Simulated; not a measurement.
# Cl on Pd(111): the work function

The potential energy of an electron, averaged over planes parallel to the surface, for a clean slab of Pd(111) and one with Cl on its upper face (PBE). Zero is each slab's Fermi level.

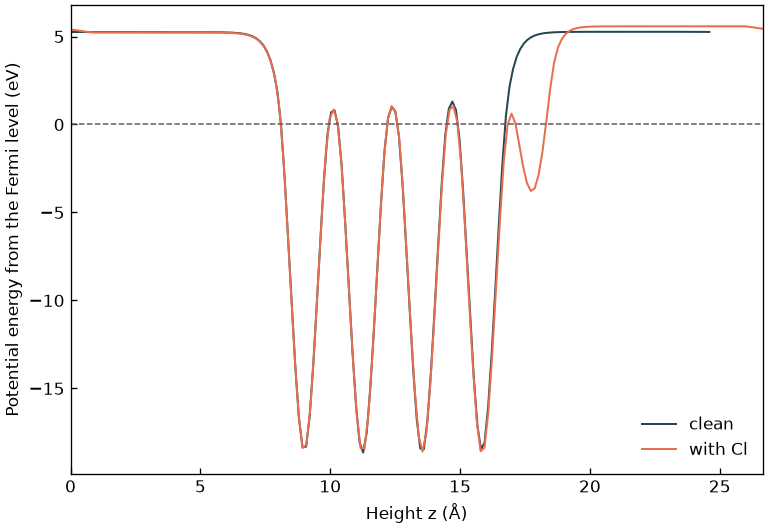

There is one Cl atom to 13.1 Å² of surface. Cl raises the work function of the covered face from 5.27 to 5.58 eV; the bare lower face of the same slab stays at 5.23 eV. A rise means that the layer carries a dipole with its negative end outwards, of 0.02 e Å for each adsorbate. The slopes at the cell's edges are the counter-step of the dipole correction.

Values given without a source come from calculations.

Measured cost of the runs behind these results (PBE, cutoff 420 eV), all on 4 threads of Arm Neoverse V2, shared host:

| run | formula | atoms | k-mesh | wall time |
| --- | --- | --- | --- | --- |
| relaxation of atoms | Pd | 4 | 12×12×1 | 10 s |
| relaxation of atoms and DOS | Pd8Cl | 18 | 6×6×1 | 5.2 min |
